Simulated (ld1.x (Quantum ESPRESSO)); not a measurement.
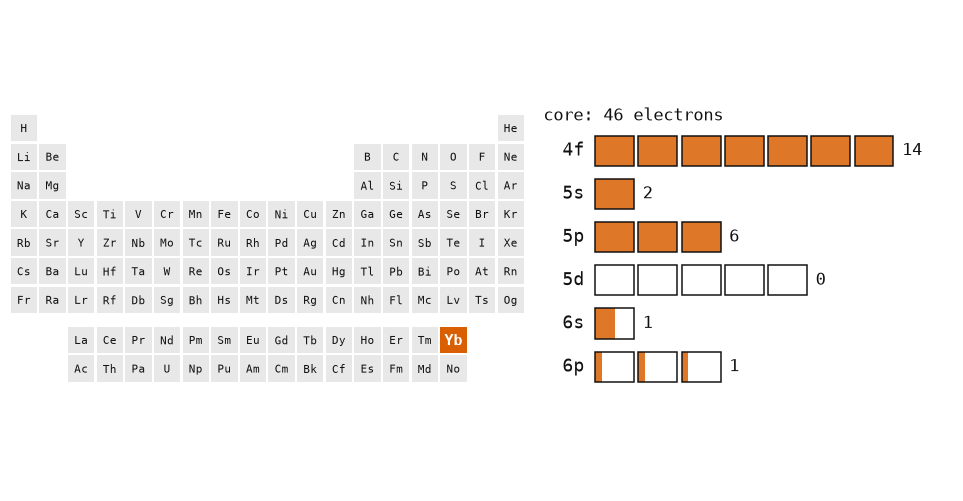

Left, the place of ytterbium in the periodic table; right, the valence shells of the reference configuration: a box for each of the 2l + 1 orbitals, shaded by the share of the shell that is filled, with the electron count at the right.

# Yb: pseudopotential generation (part 1 of 2)

Ytterbium (Yb, Z = 70), core [Kr] 4d10, reference valence 4f14 5s2 5p6 5d0 6s1 6p1, valence charge 24. Computed at this level: PAW potential, PBEsol, scalar-relativistic, made with ld1.x (Quantum ESPRESSO) 7.5.

### The input
```
 &input
   title='Yb', zed=70., rel=1, dft='PBESOL', iswitch=3,
   config='[Xe] 4f14 5d0 6s1 6p1',
   nld=4, rlderiv=2.85, eminld=-6.0, emaxld=5.0, deld=0.02
 /
 &inputp
   pseudotype=3, lpaw=.true., tm=.true., lloc=-2, rcloc=1.35,
   nlcc=.true., new_core_ps=.true., rcore=1.20,
   which_augfun='BESSEL', rmatch_augfun=1.20,
   file_pseudopw='Yb.UPF', file_wfcaegen='ae.wfc', file_wfcncgen='nc.wfc', file_beta='beta', file_chi='chi', file_wfcusgen='us.wfc'
 /
8
5S  1  0   2.00   0.00  1.55  1.90  0.0
6S  2  0   1.00   0.00  1.55  1.90  0.0
5P  2  1   6.00   0.00  2.20  2.30  0.0
6P  3  1   1.00   0.00  2.20  2.30  0.0
5D  3  2   0.00   0.00  1.90  2.60  0.0
5D  3  2   0.00   2.05  1.90  2.60  0.0
4F  4  3  14.00   0.00  1.25  1.35  0.0
4F  4  3   0.00   1.20  1.25  1.35  0.0
 &test
   configts(1)='4f14 5s2 5p6 5d0 6s1 6p1'
 /
```

### Input of the test run
```
 &input
   title='Yb', zed=70., rel=1, dft='PBESOL', iswitch=2,
   config='[Xe] 4f14 5d0 6s1 6p1'
 /
 &test
   file_pseudo='Yb.UPF', nconf=8,
   configts(1)='4f14 5s2 5p6 5d0 6s1 6p1',
   configts(2)='4f14 5s2 5p6 5d0 6s2 6p0',
   configts(3)='4f14 5s2 5p6 5d0 6s1 6p0',
   configts(4)='4f14 5s2 5p6 5d0 6s0 6p0',
   configts(5)='4f14 5s2 5p6 5d0 6s0 6p2',
   configts(6)='4f13 5s2 5p6 5d0 6s0 6p0',
   configts(7)='4f14 5s2 5p6 5d1 6s0 6p0',
   configts(8)='4f14 5s2 5p6 5d1 6s1 6p0'
 /
```

Hardware: 1 CPU thread, shared host.

Launched with:
```bash
ld1.x < Yb.in > Yb.out
```

### Log
```
     Program LD1 v.7.5
     --------------------------- All-electron run ----------------------------

     Yb
     scalar relativistic calculation

     atomic number is 70.00
     dft =PBESOL   lsd =0 sic =0 latt =0  beta=0.20 tr2=1.0E-14
     Exchange-correlation= PBESOL
                           (   1   4  10   8   0   0   0)
     mesh =1269 r(mesh) =  99.63413 a.u. xmin = -7.00 dx = 0.01250
     1 Ry =  13.60569312 eV, c = 137.03599908

     n l     nl                  e(Ry)          e(Ha)          e(eV)
     1 0     1S 1( 2.00)     -4499.8590     -2249.9295    -61223.7013
     2 0     2S 1( 2.00)      -762.5038      -381.2519    -10374.3932
     2 1     2P 1( 6.00)      -672.0711      -336.0355     -9143.9929
     3 0     3S 1( 2.00)      -171.9383       -85.9692     -2339.3400
     3 1     3P 1( 6.00)      -144.6839       -72.3419     -1968.5241
     4 0     4S 1( 2.00)       -33.8970       -16.9485      -461.1920
     4 1     4P 1( 6.00)       -24.9515       -12.4757      -339.4823
     3 2     3D 1(10.00)      -111.5029       -55.7514     -1517.0738
     5 0     5S 1( 2.00)        -4.1618        -2.0809       -56.6242
     5 1     5P 1( 6.00)        -2.1387        -1.0693       -29.0978
     4 2     4D 1(10.00)       -13.1841        -6.5920      -179.3782
     4 3     4F 1(14.00)        -0.3416        -0.1708        -4.6481
     5 2     5D 1( 0.00)        -0.1291        -0.0645        -1.7564
     6 0     6S 1( 1.00)        -0.3545        -0.1773        -4.8235
     6 1     6P 1( 1.00)        -0.1317        -0.0658        -1.7914

     final scf error:  1.7E-15 reached in  40 iterations

     Etot =  -28110.659875 Ry,  -14055.329938 Ha, -382465.011746 eV

     Ekin =   30635.987960 Ry,   15317.993980 Ha,  416823.850703 eV
     Encl =  -69203.345862 Ry,  -34601.672931 Ha, -941559.486879 eV
     Eh   =   11033.414029 Ry,    5516.707015 Ha,  150117.245381 eV
     Exc  =    -576.716003 Ry,    -288.358001 Ha,   -7846.620951 eV

     normalization and overlap integrals

     s(1S/1S) =  1.000000  <r> =   0.0197  <r2> =    0.0005  r(max) =   0.0123
     s(2S/2S) =  1.000000  <r> =   0.0833  <r2> =    0.0082  r(max) =   0.0708
     s(2P/2P) =  1.000000  <r> =   0.0742  <r2> =    0.0067  r(max) =   0.0572
     s(3S/3S) =  1.000000  <r> =   0.2168  <r2> =    0.0537  r(max) =   0.1997
     s(3P/3P) =  1.000000  <r> =   0.2163  <r2> =    0.0542  r(max) =   0.1972
     s(4S/4S) =  1.000000  <r> =   0.4880  <r2> =    0.2689  r(max) =   0.4557
     s(4P/4P) =  1.000000  <r> =   0.5184  <r2> =    0.3059  r(max) =   0.4790
     s(3D/3D) =  1.000000  <r> =   0.1961  <r2> =    0.0451  r(max) =   0.1595
     s(5S/5S) =  1.000000  <r> =   1.2078  <r2> =    1.6454  r(max) =   1.0661
     s(5P/5P) =  1.000000  <r> =   1.4475  <r2> =    2.3936  r(max) =   1.2386
     s(4D/4D) =  1.000000  <r> =   0.5602  <r2> =    0.3647  r(max) =   0.4912
     s(4F/4F) =  1.000000  <r> =   0.7879  <r2> =    0.8702  r(max) =   0.4851
     s(5D/5D) =  1.000000  <r> =   3.3248  <r2> =   14.2942  r(max) =   2.0168
     s(6S/6S) =  1.000000  <r> =   3.8223  <r2> =   16.6695  r(max) =   3.2027
     s(6P/6P) =  1.000000  <r> =   5.4647  <r2> =   34.3059  r(max) =   4.5449

     ------------------------ End of All-electron run ------------------------

     --------------------- Generating PAW atomic setup --------------------

      Generating local potential from pseudized AE potential:
      Matching radius rcloc =   1.3500
      Enforcing V''(0)=0 (lloc=-2)

      Local pseudo, rcloc= 1.352 Estimated cut-off energy=    17.45 Ry

      Computing core charge for nlcc:

       r > 1.21 : true rho core
      Core charge pseudized with two Bessel functions
      Integrated core pseudo-charge :   5.39
      Wfc-us  5S rcutus= 1.918  Estimated cut-off energy=    14.88 Ry
      Wfc-us  6S rcutus= 1.918  Estimated cut-off energy=    29.88 Ry
      Wfc-us  5P rcutus= 2.285  Estimated cut-off energy=    16.28 Ry
      Wfc-us  6P rcutus= 2.285  Estimated cut-off energy=    30.03 Ry
      Wfc-us  5D rcutus= 2.590  Estimated cut-off energy=    16.77 Ry
      Wfc-us  5D rcutus= 2.590  Estimated cut-off energy=    31.04 Ry
      Wfc-us  4F rcutus= 1.352  Estimated cut-off energy=    87.23 Ry
      Wfc-us  4F rcutus= 1.352  Estimated cut-off energy=   142.62 Ry

     Required augmentation: BESSEL   radius:    1.200000
     Suggested rho cutoff for augmentation: 105.94 Ry

     Estimated PAW energy =-1002.544465 Ryd

     The PAW screened D coefficients
     7.48517     3.30869     0.00000     0.00000     0.00000     0.00000
     0.00000     0.00000
     3.30869     1.30781     0.00000     0.00000     0.00000     0.00000
     0.00000     0.00000
     0.00000     0.00000     0.50909     0.72846     0.00000     0.00000
     0.00000     0.00000
     0.00000     0.00000     0.72846     0.28892     0.00000     0.00000
     0.00000     0.00000
     0.00000     0.00000     0.00000     0.00000     0.04980     0.29581
     0.00000     0.00000
     0.00000     0.00000     0.00000     0.00000     0.29581     0.06275
     0.00000     0.00000
     0.00000     0.00000     0.00000     0.00000     0.00000     0.00000
    -2.62961    -2.19800
     0.00000     0.00000     0.00000     0.00000     0.00000     0.00000
    -2.19800    -3.63387

     The PAW descreened D coefficients (US)
    -0.37558    -0.71494     0.00000     0.00000     0.00000     0.00000
     0.00000     0.00000
    -0.71494    -0.51792     0.00000     0.00000     0.00000     0.00000
     0.00000     0.00000
     0.00000     0.00000     3.50756    -1.37804     0.00000     0.00000
     0.00000     0.00000
     0.00000     0.00000    -1.37804    -1.14417     0.00000     0.00000
     0.00000     0.00000
     0.00000     0.00000     0.00000     0.00000     1.14397    -1.30973
     0.00000     0.00000
     0.00000     0.00000     0.00000     0.00000    -1.30973    -6.11967
     0.00000     0.00000
     0.00000     0.00000     0.00000     0.00000     0.00000     0.00000
     4.01182     0.22184
     0.00000     0.00000     0.00000     0.00000     0.00000     0.00000
     0.22184    -3.37285

     ------------------- End of pseudopotential generation -------------------

     --------------------------- All-electron run ----------------------------

     Yb
     scalar relativistic calculation

     atomic number is 70.00
     dft = SLA  PW   PSX  PSC   lsd =0 sic =0 latt =0  beta=0.20 tr2=1.0E-14
     Exchange-correlation=  SLA  PW   PSX  PSC
                           (   1   4  10   8   0   0   0)
     mesh =1269 r(mesh) =  99.63413 a.u. xmin = -7.00 dx = 0.01250
     1 Ry =  13.60569312 eV, c = 137.03599908

     n l     nl                  e(Ry)          e(Ha)          e(eV)
     1 0     1S 1( 2.00)     -4499.8590     -2249.9295    -61223.7013
     2 0     2S 1( 2.00)      -762.5038      -381.2519    -10374.3932
     2 1     2P 1( 6.00)      -672.0711      -336.0355     -9143.9929
     3 0     3S 1( 2.00)      -171.9383       -85.9692     -2339.3400
     3 1     3P 1( 6.00)      -144.6839       -72.3419     -1968.5241
     4 0     4S 1( 2.00)       -33.8970       -16.9485      -461.1920
     4 1     4P 1( 6.00)       -24.9515       -12.4757      -339.4823
     3 2     3D 1(10.00)      -111.5029       -55.7514     -1517.0738
     5 0     5S 1( 2.00)        -4.1618        -2.0809       -56.6242
     5 1     5P 1( 6.00)        -2.1387        -1.0693       -29.0978
     4 2     4D 1(10.00)       -13.1841        -6.5920      -179.3782
     4 3     4F 1(14.00)        -0.3416        -0.1708        -4.6481
     5 2     5D 1( 0.00)        -0.1291        -0.0645        -1.7564
     6 0     6S 1( 1.00)        -0.3545        -0.1773        -4.8235
     6 1     6P 1( 1.00)        -0.1317        -0.0658        -1.7914

     final scf error:  1.7E-15 reached in  40 iterations

     Etot =  -28110.659875 Ry,  -14055.329938 Ha, -382465.011746 eV

     Ekin =   30635.987960 Ry,   15317.993980 Ha,  416823.850703 eV
     Encl =  -69203.345862 Ry,  -34601.672931 Ha, -941559.486879 eV
     Eh   =   11033.414029 Ry,    5516.707015 Ha,  150117.245381 eV
     Exc  =    -576.716003 Ry,    -288.358001 Ha,   -7846.620951 eV

     normalization and overlap integrals

     s(1S/1S) =  1.000000  <r> =   0.0197  <r2> =    0.0005  r(max) =   0.0123
     s(2S/2S) =  1.000000  <r> =   0.0833  <r2> =    0.0082  r(max) =   0.0708
     s(2P/2P) =  1.000000  <r> =   0.0742  <r2> =    0.0067  r(max) =   0.0572
     s(3S/3S) =  1.000000  <r> =   0.2168  <r2> =    0.0537  r(max) =   0.1997
     s(3P/3P) =  1.000000  <r> =   0.2163  <r2> =    0.0542  r(max) =   0.1972
     s(4S/4S) =  1.000000  <r> =   0.4880  <r2> =    0.2689  r(max) =   0.4557
     s(4P/4P) =  1.000000  <r> =   0.5184  <r2> =    0.3059  r(max) =   0.4790
     s(3D/3D) =  1.000000  <r> =   0.1961  <r2> =    0.0451  r(max) =   0.1595
     s(5S/5S) =  1.000000  <r> =   1.2078  <r2> =    1.6454  r(max) =   1.0661
     s(5P/5P) =  1.000000  <r> =   1.4475  <r2> =    2.3936  r(max) =   1.2386
     s(4D/4D) =  1.000000  <r> =   0.5602  <r2> =    0.3647  r(max) =   0.4912
     s(4F/4F) =  1.000000  <r> =   0.7879  <r2> =    0.8702  r(max) =   0.4851
     s(5D/5D) =  1.000000  <r> =   3.3248  <r2> =   14.2942  r(max) =   2.0168
     s(6S/6S) =  1.000000  <r> =   3.8223  <r2> =   16.6695  r(max) =   3.2027
     s(6P/6P) =  1.000000  <r> =   5.4647  <r2> =   34.3059  r(max) =   4.5449

     ------------------------ End of All-electron run ------------------------

     Computing logarithmic derivative in   2.84418
     Computing logarithmic derivative in   2.84418
     Computing the partial wave expansion
     R is outside the sphere for l=    0 j= 0.00
     R is outside the sphere for l=    0 j= 0.00
     R is outside the sphere for l=    1 j= 0.00
     R is outside the sphere for l=    1 j= 0.00
     R is outside the sphere for l=    2 j= 0.00
     R is outside the sphere for l=    2 j= 0.00
     R is outside the sphere for l=    3 j= 0.00
     R is outside the sphere for l=    3 j= 0.00

     ---------------------- Testing the pseudopotential ----------------------

     Yb
     scalar relativistic calculation

     atomic number is 70.00   valence charge is 24.00
     dft = SLA  PW   PSX  PSC   lsd =0 sic =0 latt =0  beta=0.20 tr2=1.0E-14
     mesh =1269 r(mesh) =  99.63413 xmin = -7.00 dx = 0.01250

     n l     nl             e AE (Ry)        e PS (Ry)    De AE-PS (Ry)
     4 3     4F   1(14.00)       -0.34163       -0.34181        0.00019
     1 0     5S   1( 2.00)       -4.16181       -4.16196        0.00015
     2 1     5P   1( 6.00)       -2.13865       -2.13879        0.00014
     3 2     5D   1( 0.00)       -0.12909       -0.12916        0.00007
     2 0     6S   1( 1.00)       -0.35452       -0.35457        0.00005
     3 1     6P   1( 1.00)       -0.13167       -0.13170        0.00003

     eps = 1.0E-15  iter = 13

     Etot =  -28110.659875 Ry,  -14055.329938 Ha, -382465.011746 eV
     Etotps = -1002.544490 Ry,    -501.272245 Ha,  -13640.312676 eV

     Ekin =     892.918254 Ry,     446.459127 Ha,   12148.771746 eV
     Encl =   -1795.758280 Ry,    -897.879140 Ha,  -24432.536081 eV
     Ehrt =     477.011260 Ry,     238.505630 Ha,    6490.068814 eV
     Ecxc =    -576.715724 Ry,    -288.357862 Ha,   -7846.617155 eV
     (Ecc =     -10.034176 Ry,      -5.017088 Ha,    -136.521917 eV)

     ---------------------- End of pseudopotential test ----------------------
```

### Output of the test run (extracts)
```
     ---------------------- Testing the pseudopotential ----------------------

     Yb
     scalar relativistic calculation

     atomic number is 70.00   valence charge is 24.00
     dft =SLA  PW   PSX  PSC   lsd =0 sic =0 latt =0  beta=0.20 tr2=1.0E-14
     mesh =1269 r(mesh) =  99.63413 xmin = -7.00 dx = 0.01250

     n l     nl             e AE (Ry)        e PS (Ry)    De AE-PS (Ry)
     4 3     4F   1(14.00)       -0.34163       -0.34181        0.00019
     1 0     5S   1( 2.00)       -4.16181       -4.16196        0.00015
     2 1     5P   1( 6.00)       -2.13865       -2.13879        0.00014
     3 2     5D   1( 0.00)       -0.12909       -0.12916        0.00007
     2 0     6S   1( 1.00)       -0.35452       -0.35457        0.00005
     3 1     6P   1( 1.00)       -0.13167       -0.13170        0.00003

     eps = 1.0E-14  iter = 13

     Etot =  -28110.659875 Ry,  -14055.329938 Ha, -382465.011745 eV
     Etotps = -1002.544487 Ry,    -501.272244 Ha,  -13640.312639 eV

     Ekin =     892.918259 Ry,     446.459129 Ha,   12148.771810 eV
     Encl =   -1795.758282 Ry,    -897.879141 Ha,  -24432.536105 eV
     Ehrt =     477.011259 Ry,     238.505630 Ha,    6490.068811 eV
     Ecxc =    -576.715724 Ry,    -288.357862 Ha,   -7846.617156 eV
     (Ecc =     -10.034176 Ry,      -5.017088 Ha,    -136.521917 eV)

     ---------------------- End of pseudopotential test ----------------------

     ---------------------- Testing the pseudopotential ----------------------

     Yb
     scalar relativistic calculation

     atomic number is 70.00   valence charge is 24.00
     dft =SLA  PW   PSX  PSC   lsd =0 sic =0 latt =0  beta=0.20 tr2=1.0E-14
     mesh =1269 r(mesh) =  99.63413 xmin = -7.00 dx = 0.01250

     n l     nl             e AE (Ry)        e PS (Ry)    De AE-PS (Ry)
     4 3     4F   1(14.00)       -0.22488       -0.22699        0.00211
     1 0     5S   1( 2.00)       -4.04038       -4.04050        0.00012
     2 1     5P   1( 6.00)       -2.01824       -2.01864        0.00040
     3 2     5D   1( 0.00)       -0.04986       -0.04997        0.00011
     2 0     6S   1( 2.00)       -0.28930       -0.28937        0.00007
     3 1     6P   1( 0.00)       -0.07968       -0.07961       -0.00007

     eps = 4.6E-15  iter = 21

     Etot =  -28110.876065 Ry,  -14055.438033 Ha, -382467.953163 eV
     Etotps = -1002.760871 Ry,    -501.380435 Ha,  -13643.256684 eV
     dEtot_ae =      -0.216190 Ry
     dEtot_ps =      -0.216383 Ry,   Delta E=       0.000193 Ry

     Ekin =     892.972086 Ry,     446.486043 Ha,   12149.504169 eV
     Encl =   -1798.676270 Ry,    -899.338135 Ha,  -24472.237354 eV
     Ehrt =     479.738686 Ry,     239.869343 Ha,    6527.177343 eV
     Ecxc =    -576.795373 Ry,    -288.397687 Ha,   -7847.700843 eV
     (Ecc =     -10.034176 Ry,      -5.017088 Ha,    -136.521917 eV)

     ---------------------- End of pseudopotential test ----------------------

     ---------------------- Testing the pseudopotential ----------------------

     Yb
     scalar relativistic calculation

     atomic number is 70.00   valence charge is 24.00
     dft =SLA  PW   PSX  PSC   lsd =0 sic =0 latt =0  beta=0.20 tr2=1.0E-14
     mesh =1269 r(mesh) =  99.63413 xmin = -7.00 dx = 0.01250

     n l     nl             e AE (Ry)        e PS (Ry)    De AE-PS (Ry)
     4 3     4F   1(14.00)       -0.72019       -0.72204        0.00185
     1 0     5S   1( 2.00)       -4.54179       -4.54206        0.00027
     2 1     5P   1( 6.00)       -2.51872       -2.51923        0.00050
     3 2     5D   1( 0.00)       -0.47562       -0.47573        0.00011
     2 0     6S   1( 1.00)       -0.68059       -0.68061        0.00002
     3 1     6P   1( 0.00)       -0.40311       -0.40287       -0.00024

     eps = 7.6E-15  iter = 14

     Etot =  -28110.395071 Ry,  -14055.197535 Ha, -382461.408896 eV
     Etotps = -1002.279613 Ry,    -501.139806 Ha,  -13636.708834 eV
     dEtot_ae =       0.264805 Ry
     dEtot_ps =       0.264875 Ry,   Delta E=      -0.000070 Ry

     Ekin =     892.623270 Ry,     446.311635 Ha,   12144.758284 eV
     Encl =   -1786.513547 Ry,    -893.256774 Ha,  -24306.755084 eV
     Ehrt =     468.118201 Ry,     234.059100 Ha,    6369.072582 eV
     Ecxc =    -576.507536 Ry,    -288.253768 Ha,   -7843.784616 eV
     (Ecc =     -10.034176 Ry,      -5.017088 Ha,    -136.521917 eV)

     ---------------------- End of pseudopotential test ----------------------

     ---------------------- Testing the pseudopotential ----------------------

     Yb
     scalar relativistic calculation

     atomic number is 70.00   valence charge is 24.00
     dft =SLA  PW   PSX  PSC   lsd =0 sic =0 latt =0  beta=0.20 tr2=1.0E-14
     mesh =1269 r(mesh) =  99.63413 xmin = -7.00 dx = 0.01250

     n l     nl             e AE (Ry)        e PS (Ry)    De AE-PS (Ry)
     4 3     4F   1(14.00)       -1.29810       -1.29943        0.00133
     1 0     5S   1( 2.00)       -5.12795       -5.12869        0.00074
     2 1     5P   1( 6.00)       -3.10080       -3.10166        0.00086
     3 2     5D   1( 0.00)       -0.97780       -0.97807        0.00028
     2 0     6S   1( 0.00)       -1.10689       -1.10699        0.00010
     3 1     6P   1( 0.00)       -0.75592       -0.75568       -0.00025

     eps = 2.6E-15  iter = 16

     Etot =  -28109.503842 Ry,  -14054.751921 Ha, -382449.283110 eV
     Etotps = -1001.387967 Ry,    -500.693983 Ha,  -13624.577371 eV
     dEtot_ae =       1.156033 Ry
     dEtot_ps =       1.156521 Ry,   Delta E=      -0.000487 Ry

     Ekin =     891.931568 Ry,     445.965784 Ha,   12135.347196 eV
     Encl =   -1772.155265 Ry,    -886.077632 Ha,  -24111.400701 eV
     Ehrt =     455.058870 Ry,     227.529435 Ha,    6191.391333 eV
     Ecxc =    -576.223139 Ry,    -288.111570 Ha,   -7839.915200 eV
     (Ecc =     -10.034176 Ry,      -5.017088 Ha,    -136.521917 eV)

     ---------------------- End of pseudopotential test ----------------------

     ---------------------- Testing the pseudopotential ----------------------

     Yb
     scalar relativistic calculation

     atomic number is 70.00   valence charge is 24.00
     dft =SLA  PW   PSX  PSC   lsd =0 sic =0 latt =0  beta=0.20 tr2=1.0E-14
     mesh =1269 r(mesh) =  99.63413 xmin = -7.00 dx = 0.01250

     n l     nl             e AE (Ry)        e PS (Ry)    De AE-PS (Ry)
     4 3     4F   1(14.00)       -0.44787       -0.44575       -0.00212
     1 0     5S   1( 2.00)       -4.27265       -4.27261       -0.00004
     2 1     5P   1( 6.00)       -2.24791       -2.24753       -0.00039
     3 2     5D   1( 0.00)       -0.20016       -0.19998       -0.00018
     2 0     6S   1( 0.00)       -0.40734       -0.40726       -0.00008
     3 1     6P   1( 2.00)       -0.17145       -0.17150        0.00006

     eps = 2.4E-15  iter = 13

     Etot =  -28110.430673 Ry,  -14055.215337 Ha, -382461.893293 eV
     Etotps = -1002.315236 Ry,    -501.157618 Ha,  -13637.193516 eV
     dEtot_ae =       0.229202 Ry
     dEtot_ps =       0.229251 Ry,   Delta E=      -0.000049 Ry

     Ekin =     892.866337 Ry,     446.433169 Ha,   12148.065386 eV
     Encl =   -1793.087398 Ry,    -896.543699 Ha,  -24396.196879 eV
     Ehrt =     474.572223 Ry,     237.286111 Ha,    6456.884028 eV
     Ecxc =    -576.666398 Ry,    -288.333199 Ha,   -7845.946051 eV
     (Ecc =     -10.034176 Ry,      -5.017088 Ha,    -136.521917 eV)

     ---------------------- End of pseudopotential test ----------------------
```

(Continued in part 2.) Outcome of the run: generated, but the overlap operator is not positive, so unusable.

The calculation behind this took 3.7 s on one thread (processor not recorded).
